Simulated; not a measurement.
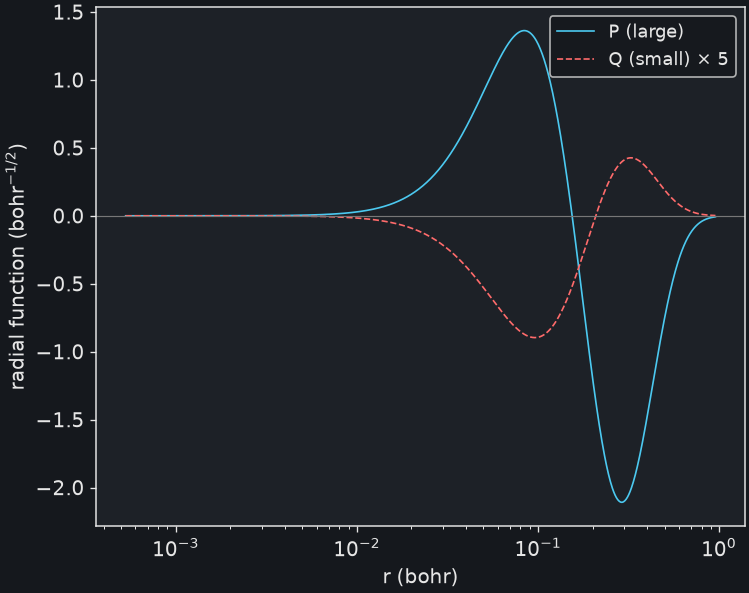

The americium ion Am⁵⁵⁺; electrons: [Kr] 4d4 (open shells shared over both j by 2j + 1). Method: Dirac Kohn-Sham, PBEsol, spin-unpolarised, spherical densities, finite nucleus; computed with the in-house radial solver.

```
Z 95
configuration [Kr] 4d4
relativity Dirac
functional pbe_sol,pbe_sol
spin unpolarised
j_filling average
nucleus finite rms 5.9048 fm
c 137.035999084
```

The plot shows the large and small radial components of the 4d5/2 spinor.

### Describe it and give its main numbers.

The spinor has κ = −3: the large component has l = 2 and 1 radial node (r = 0.154 bohr), the small one has l = 3. The small component carries 0.41 % of the norm; ⟨r⟩ = 0.297 bohr and the eigenvalue is −3297 eV.

Cost: the run behind this took 0.1 s of wall time on one thread (processor not recorded).
